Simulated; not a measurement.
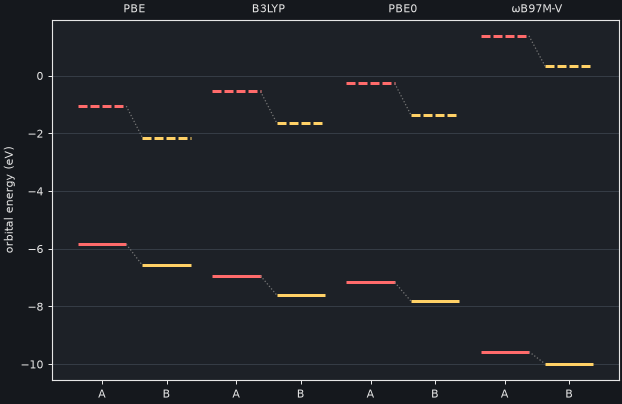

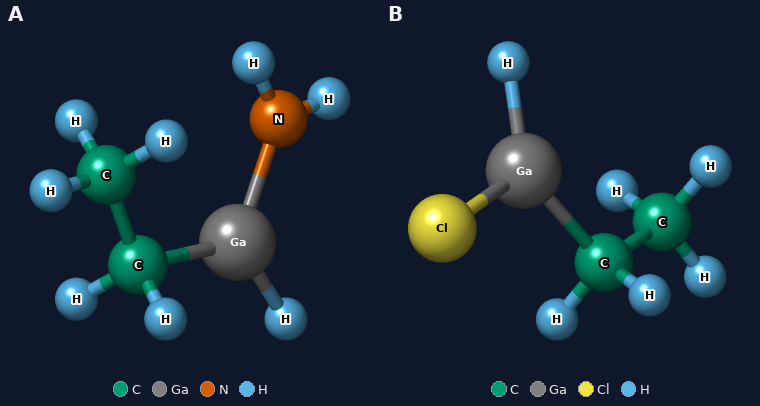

One change: A, C₂H₈GaN (SMILES C[CH2][GaH][NH2]), becomes B, C₂H₆ClGa (SMILES C[CH2][GaH][Cl]). NH₂ on Ga is replaced by Cl. HOMO (solid) and LUMO (dashed) computed in def2-TZVPP at PBE0-D4/def2-TZVP geometries, both minima by their frequencies, gas phase. Empty levels above zero depend strongly on the basis.

### What does the change do to HOMO and LUMO?

PBE: the HOMO falls by 0.73 eV, the LUMO falls by 1.09 eV, and the separation goes from 4.79 to 4.43 eV. B3LYP: the HOMO falls by 0.66 eV, the LUMO falls by 1.09 eV, and the separation goes from 6.39 to 5.97 eV. PBE0: the HOMO falls by 0.65 eV, the LUMO falls by 1.09 eV, and the separation goes from 6.89 to 6.46 eV. ωB97M-V: the HOMO falls by 0.42 eV, the LUMO falls by 1.05 eV, and the separation goes from 10.95 to 10.32 eV.

### Do the functionals agree on the effect?

They agree on the direction for both levels; the HOMO shift lies between −0.73 and −0.42 eV and the LUMO shift between −1.09 and −1.05 eV, while the separations themselves differ by up to 6.2 eV between functionals.

Caveats: one conformer of each flexible molecule.
